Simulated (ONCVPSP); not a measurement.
**Pseudopotential generation for copper: ONCV, LDA (Perdew-Wang 92)**

Do these settings give a usable potential? It is generated, then checked for transferability, scattering, ghosts and hardness.

Method: ONCVPSP 4.0.1.1 (patched build), LDA (Perdew-Wang 92), scalar-relativistic.

## (1) Settings

The settings as typed:

| Item | Value |
| --- | --- |
| element | copper (Cu, Z = 29) |
| type | optimised norm-conserving Vanderbilt (ONCV) |
| frozen core | [Ar] |
| valence charge | 11 |
| reference configuration | 3d10 4s0.5 4p0.5 |
| partial waves | 4s: rc 2.15 bohr, ncon 3, nbas 8, qcut 3.4 1/bohr, 3 projectors, debl 3.1 Ha; 4p: rc 3.50 bohr, ncon 4, nbas 8, qcut 2 1/bohr, 2 projectors, debl 2.1 Ha; 3d: rc 0.75 bohr, ncon 5, nbas 8, qcut 12.1 1/bohr, 2 projectors, debl 0.9 Ha |
| local potential | polynomial inside 0.55 bohr (lpopt 5, dvloc0 1 Ha) |
| core correction | Teter function fitted to the true core (icmod 2), fcfact 0.75 |

## (2) Generating the potential

Cu.dat

```
# ATOM AND REFERENCE CONFIGURATION
# atsym  z   nc   nv     iexc    psfile
  Cu 29.00    5    3  -001012      upf
#
#   n    l    f
    1    0    2.00
    2    0    2.00
    2    1    6.00
    3    0    2.00
    3    1    6.00
    3    2   10.00
    4    0    0.50
    4    1    0.50
#
# PSEUDOPOTENTIAL AND OPTIMIZATION
# lmax
    2
#
#   l,   rc,      ep,       ncon, nbas, qcut
    0    2.15    0.00    3    8    3.40
    1    3.50    0.00    4    8    2.00
    2    0.75    0.00    5    8   12.10
#
# LOCAL POTENTIAL
# lloc, lpopt,  rc(5),   dvloc0
    4    5    0.55    1.00
#
# VANDERBILT-KLEINMAN-BYLANDER PROJECTORs
# l, nproj, debl
    0    3    3.10
    1    2    2.10
    2    2    0.90
#
# MODEL CORE CHARGE
# icmod, fcfact, rcfact
    2    0.75    0.90
#
# LOG DERIVATIVE ANALYSIS
# epsh1, epsh2, depsh
   -2.00    5.00    0.02
#
# OUTPUT GRID
# rlmax, drl
    6.00    0.01
#
# TEST CONFIGURATIONS
# ncnf
    4
# nvcnf
#   n    l    f
    3
    3    2   10.00
    4    0    1.00
    4    1    0.00
#
    3
    3    2   10.00
    4    0    0.00
    4    1    0.00
#
    3
    3    2    9.00
    4    0    0.00
    4    1    0.00
#
    3
    3    2    9.00
    4    0    1.00
    4    1    1.00
#
```

Command:

```bash
$ oncvpsp.x < Cu.dat > Cu.out
```

Output in Cu.out (without the consistency checks and plot data):

```text
ONCVPSP  (Optimized Norm-Conservinng Vanderbilt PSeudopotential)
scalar-relativistic version 4.0.1.1, modified

#   n    l    f        energy (Ha)
    1    0    2.00    -3.2466118E+02
    2    0    2.00    -3.9007203E+01
    2    1    6.00    -3.3716718E+01
    3    0    2.00    -4.2362965E+00
    3    1    6.00    -2.6887553E+00
    3    2   10.00    -2.3677015E-01
    4    0    0.50    -2.0797491E-01
    4    1    0.50    -5.1670966E-02

Reference configufation results
  iterations    36
  all-electron total energy (Ha)   -1.65218724D+03

Begin loop to  construct optimized pseudo wave functions
and semi-local pseudopoentials for all angular momenta

   Wellstate for l =  0  n =  6
     eigenvalue =   2.8920
     asymptotic potential =   3.3920
     half-point radius =  3.5250

   Wellstate for l =  0  n =  8
     eigenvalue =   5.9920
     asymptotic potential =   6.4920
     half-point radius =  3.9948

Calculating optimized projector #   1

 for l=   0

    Fraction of norm inside rc  0.309912
    Optimizing pswf for qcut=   3.40 a_B^-1,  ecut=   5.78 Ha
    Residual kinetic energy error=  1.91D-04 Ha

    Energy error per electron        Cutoff
         Ha          eV             Ha
         0.01000     0.27211        2.75
         0.00100     0.02721        4.64
         0.00010     0.00272        8.59
         0.00001     0.00027       41.02

Calculating optimized projector #   2

 for l=   0

    Fraction of norm inside rc  0.150368
    Optimizing pswf for qcut=   3.40 a_B^-1,  ecut=   5.78 Ha
    Residual kinetic energy error=  4.84D-02 Ha

    Energy error per electron        Cutoff
         Ha          eV             Ha
         0.01000     0.27211        8.80
         0.00100     0.02721       35.08
         0.00010     0.00272       58.51

Calculating optimized projector #   3

 for l=   0

    Fraction of norm inside rc  0.108374
    Optimizing pswf for qcut=   3.40 a_B^-1,  ecut=   5.78 Ha
    Residual kinetic energy error=  3.34D-01 Ha

    Energy error per electron        Cutoff
         Ha          eV             Ha
         0.01000     0.27211       14.54
         0.00100     0.02721       38.46
         0.00010     0.00272       61.63
         0.00001     0.00027       70.21

   Wellstate for l =  1  n =  7
     eigenvalue =   2.0483
     asymptotic potential =   2.5483
     half-point radius =  5.8799

Calculating optimized projector #   1

 for l=   1

    Fraction of norm inside rc  0.343718
    Optimizing pswf for qcut=   2.00 a_B^-1,  ecut=   2.00 Ha
    Residual kinetic energy error=  6.84D-05 Ha

    Energy error per electron        Cutoff
         Ha          eV             Ha
         0.01000     0.27211        0.71
         0.00100     0.02721        1.33
         0.00010     0.00272        1.89
         0.00001     0.00027        3.43

Calculating optimized projector #   2

 for l=   1

    Fraction of norm inside rc  0.248774
    Optimizing pswf for qcut=   2.00 a_B^-1,  ecut=   2.00 Ha
    Residual kinetic energy error=  5.34D-01 Ha

    Energy error per electron        Cutoff
         Ha          eV             Ha
         0.01000     0.27211        3.50
         0.00100     0.02721        5.58
         0.00010     0.00272       13.63
         0.00001     0.00027       22.12

   Wellstate for l =  2  n =  4
     eigenvalue =   0.6632
     asymptotic potential =   1.1632
     half-point radius =  3.9690

Calculating optimized projector #   1

 for l=   2

    Fraction of norm inside rc  0.409688
    Optimizing pswf for qcut=  12.08 a_B^-1,  ecut=  72.93 Ha
    Residual kinetic energy error=  1.49D-01 Ha

    Energy error per electron        Cutoff
         Ha          eV             Ha
         0.01000     0.27211      309.59
         0.00100     0.02721      385.71
         0.00010     0.00272      431.04
         0.00001     0.00027      564.25

Calculating optimized projector #   2

 for l=   2

    Fraction of norm inside rc  0.057235
    Optimizing pswf for qcut=  12.08 a_B^-1,  ecut=  72.93 Ha
    Residual kinetic energy error=  2.12D-02 Ha

    Energy error per electron        Cutoff
         Ha          eV             Ha
         0.01000     0.27211       83.31
         0.00100     0.02721      430.94
         0.00010     0.00272      518.79
         0.00001     0.00027      568.71

Construct Vanderbilt / Kleinmman-Bylander projectors

B matrix Hermiticity error, ll=   0
   1   2   -1.3108E-04
   1   3   -1.1438E-04
   2   3   -1.7543E-04

  Orthonormal projector coefficients  2.4458E+01  5.3695E+00  1.1347E+00

B matrix Hermiticity error, ll=   1
   1   2    1.7996E-05

  Orthonormal projector coefficients  6.4320E+00  2.5441E-01

B matrix Hermiticity error, ll=   2
   1   2    9.9564E-05

  Orthonormal projector coefficients -3.0219E+02 -1.3633E+01

Model core correction analysis
  based on d2Exc/dn_idn_j

d2excae - all-electron derivatives

   -2.429745D-02   -7.841538D-03   -3.077516D-03
   -7.838178D-03   -3.451587D-02   -2.528189D-02
   -3.075103D-03   -2.524537D-02   -3.667265D-02

d2excps - pseudofunction derivatives with no core correction

   -4.138608D-02   -8.710339D-03   -3.280064D-03
   -8.706934D-03   -3.506565D-02   -2.538976D-02
   -3.277675D-03   -2.535340D-02   -3.665439D-02

rms 2nd derivative error    5.714881E-03

amplitude prefactor, scale prefactor
    6.2814    1.3309

d2excps - pseudofunction derivatives with core correction

   -2.823675D-02   -8.074013D-03   -3.138514D-03
   -8.070553D-03   -3.490112D-02   -2.534941D-02
   -3.136110D-03   -2.531303D-02   -3.664408D-02

rms 2nd derivative error    1.324637E-03

Pseudoatom total energy  -50.734338

Diagnostic tests using Vanderbilt-Kleinman-Bylander pseudopotentials
  1 or more projectors used as specified by nproj input data

   l    rcore       rmatch      e in        delta e   norm test  slope test

   0   2.1568015   2.2222867  -0.2079749   0.0000248   1.0000836   7.8074483
   0   2.1568015   2.2222867   2.8920251   0.0004012   1.0001037   1.0001037
   0   2.1568015   2.2222867   5.9920251   0.0002610   1.0004496   1.0004496

   1   3.5014394   3.6077507  -0.0516710  -0.0000000   1.0000022   1.0000074
   1   3.5014394   3.6077507   2.0483290   0.0000016   1.0000397   1.0000397

   2   0.7526024   0.7754530  -0.2367701   0.0000397   1.0001541   1.0001040
   2   0.7526024   0.7754530   0.6632299  -0.0000028   1.0004118   1.0004118

 Testing for bound ghosts
   n   l    E NL Schr. Eq   E Basis Diag.   E Cutoff

       0                       -6.829370     74.57  WARNING - GHOST(-)
   1   0       -0.207950       -0.200807     74.57

       1                       -2.817577     24.56  WARNING - GHOST(-)
   2   1       -0.051671       -0.047992     24.56

   3   2       -0.236730       -0.144009    606.72

 Testing for highly-localized positive-energy ghosts
       l    <radius>/rc     E Basis Diag.   E Cutoff

       2        0.611411        7.053386    606.72  WARNING - GHOST(+)

Test configuration 0

   n   l     f        eae           eps        diff
   1   0  2.0000 -324.66117677
   2   0  2.0000  -39.00720299
   2   1  6.0000  -33.71671842
   3   0  2.0000   -4.23629649
   3   1  6.0000   -2.68875534
   3   2 10.0000   -0.23677015   -0.23673045    3.97D-05
   4   0  0.5000   -0.20797491   -0.20795008    2.48D-05
   4   1  0.5000   -0.05167097   -0.05167099   -2.57D-08

    Total energies and differences
      AE_ref= -1.65218724D+03  AE_tst= -1.65218724D+03  dif=  0.00D+00
      PS_ref= -5.07343375D+01  PS_tst= -5.07343375D+01  dif= -1.78D-13
      PSP excitation error=  1.78D-13

Test configuration 1

   n   l     f        eae           eps        diff
   1   0  2.0000 -324.61996195
   2   0  2.0000  -38.96871653
   2   1  6.0000  -33.67802090
   3   0  2.0000   -4.19494765
   3   1  6.0000   -2.64713068
   3   2 10.0000   -0.19566612   -0.19601981   -3.54D-04
   4   0  1.0000   -0.17853985   -0.17837676    1.63D-04

    Total energies and differences
      AE_ref= -1.65218724D+03  AE_tst= -1.65226354D+03  dif= -7.63D-02
      PS_ref= -5.07343375D+01  PS_tst= -5.08105934D+01  dif= -7.63D-02
      PSP excitation error= -3.71D-05

Test configuration 2

   n   l     f        eae           eps        diff
   1   0  2.0000 -324.93950587
   2   0  2.0000  -39.27851046
   2   1  6.0000  -33.98869132
   3   0  2.0000   -4.51415194
   3   1  6.0000   -2.96742625
   3   2 10.0000   -0.51474213   -0.51384432    8.98D-04

    Total energies and differences
      AE_ref= -1.65218724D+03  AE_tst= -1.65195377D+03  dif=  2.33D-01
      PS_ref= -5.07343375D+01  PS_tst= -5.05006133D+01  dif=  2.34D-01
      PSP excitation error= -2.54D-04

Test configuration 3

psatom: WARNING lschvkbb convergence error n,l,iter=   2   1   4
ea(ii),et,emin,emax -5.625716E-02 -6.188288E-02 -6.188288E-02 -6.188288E-02
run_config: WARNING for fully non-local PS atom, stg. 1
 WARNING no output for configuration 4

Test configuration 4

   n   l     f        eae           eps        diff
   1   0  2.0000 -324.88816512
   2   0  2.0000  -39.25427274
   2   1  6.0000  -33.96159355
   3   0  2.0000   -4.46515840
   3   1  6.0000   -2.91295545
   3   2  9.0000   -0.43497308   -0.44167527   -6.70D-03
   4   0  1.0000   -0.27092624   -0.26959159    1.33D-03
   4   1  1.0000   -0.08295771   -0.08257327    3.84D-04

    Total energies and differences
      AE_ref= -1.65218724D+03  AE_tst= -1.65200840D+03  dif=  1.79D-01
      PS_ref= -5.07343375D+01  PS_tst= -5.05525499D+01  dif=  1.82D-01
      PSP excitation error= -2.95D-03
```

It took 6.8 s on 1 thread of Intel Xeon Platinum 8259CL at 2.50GHz, shared host.

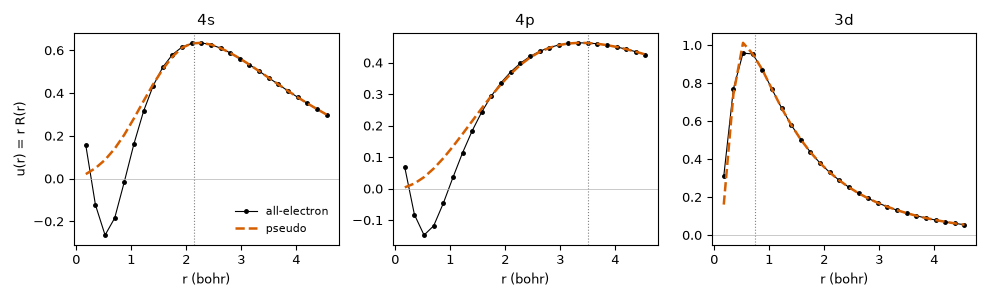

All-electron and pseudo partial waves (4s, 4p, 3d), with the matching radii dotted. The curves join 26 sampled radii, too few to resolve the innermost nodes.

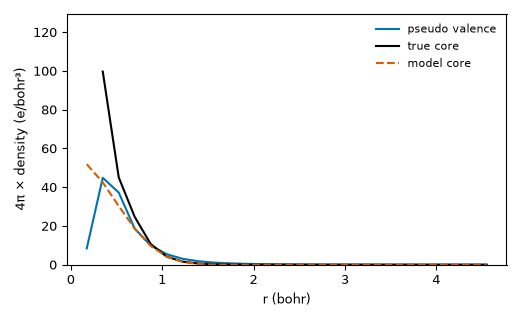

Valence density, true core and model core. The true core is left out near the nucleus, where the program caps it.

## (3) The configuration tests of the same run

1 test gave no usable energy difference (3d9 4s0 4p0).

The tests as a table, with energies relative to 3d10 4s0.5 4p0.5.

| valence configuration | charge | ΔE all-electron (eV) | error AE − PS (meV) |
| --- | --- | --- | --- |
| 3d10 4s1 4p0 | 0 | -2.076 | -1.0 |
| 3d10 4s0 4p0 | +1 | 6.353 | -6.9 |
| 3d9 4s1 4p1 | 0 | 4.866 | -80 |

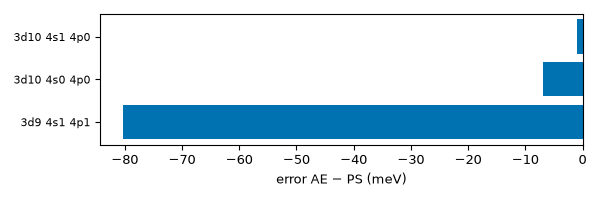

Error of the potential in each test configuration.

## (4) Scattering by logarithmic derivatives

Taken from the files of the generation run. The phase is arctan(r·R′/R) of the radial function R, unwrapped, with energies in Ha. A pole is an energy at which the radial function vanishes at the test radius. The pseudo phase is shifted by a multiple of π to meet the all-electron one at the reference energy. Levels narrower than the energy grid can be missing from the poles. The last column is the largest difference on the grid between −0.5 and +0.5 Ha.

```tsv
channel	radius (bohr)	reference (Ha)	poles AE	poles PS	window around the reference with phases within 0.05 rad (Ha)	largest difference near zero (rad)
s	2.18	-0.21	1.31	1.31	the whole range	0.000
p	3.54	-0.05	0.34, 2.20	0.34, 2.20, 4.37	below 0.9	0.002
d	0.76	-0.24	none	none	the whole range	0.000
```

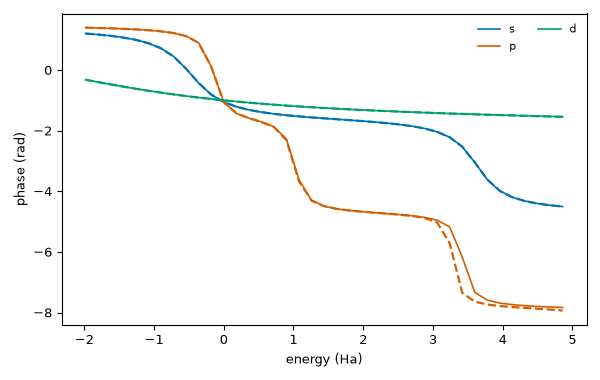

Phases by channel: all-electron solid, pseudo dashed.

## (5) Plane-wave cutoff and ghosts

Read off the output, the cutoffs (Ha) at which the residual kinetic energy of the hardest occupied pseudo-wave falls to 1 and 0.1 mHa per electron: 386 Ha and 431 Ha.

The program's own ghost test: GHOST(-) flagged for s at -185.8 eV, p at -76.7 eV; GHOST(+) flagged for d at 191.9 eV.

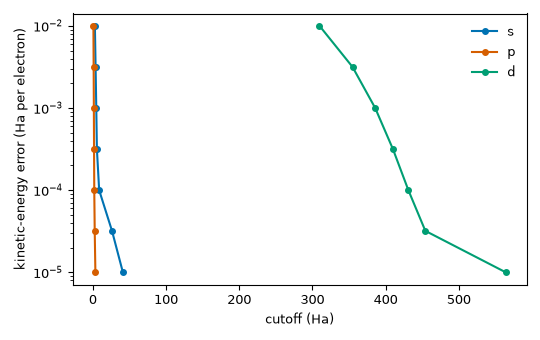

Convergence profile of the first projector's wave in each channel.

## (6) Outcome

| quantity | value |
| --- | --- |
| cutoffs for 1 and 0.1 mHa per electron, occupied waves | 386 Ha and 431 Ha |
| bound ghosts | s at -185.84 eV, p at -76.67 eV |
| GHOST(+) flags | d at 192 eV |
| largest test error (AE − PS) | -80 meV, for 3d9 4s1 4p1 (1 test unsolved) |
| largest phase difference near zero energy, channels read | 0.002 rad |
| rms error of d²Exc/dn², without and with the model core | 5.71 and 1.32 mHa |

In words: A bound ghost (s, p) makes it unfit for use: electrons can fall into a state that the atom doesn't have. Close by lies the frozen 3p level (-73.2 eV). The worst unpolarised test, 3d9 4s1 4p1, is off by 80 meV on 4.9 eV; by total energies transferability rates as fair where solved. Of the tests 1 gave no usable energy difference, which is a warning in itself. The potential is very hard: the looser tolerance needs 386 Ha. At the looser tolerance the 3d wave is the slowest; 4s needs 5 Ha. Near zero energy the phases of the channels with partial waves agree within 0.002 rad. The program also flags highly localised states, GHOST(+) (d). These are tests on the free atom; a crystal test is still owed.
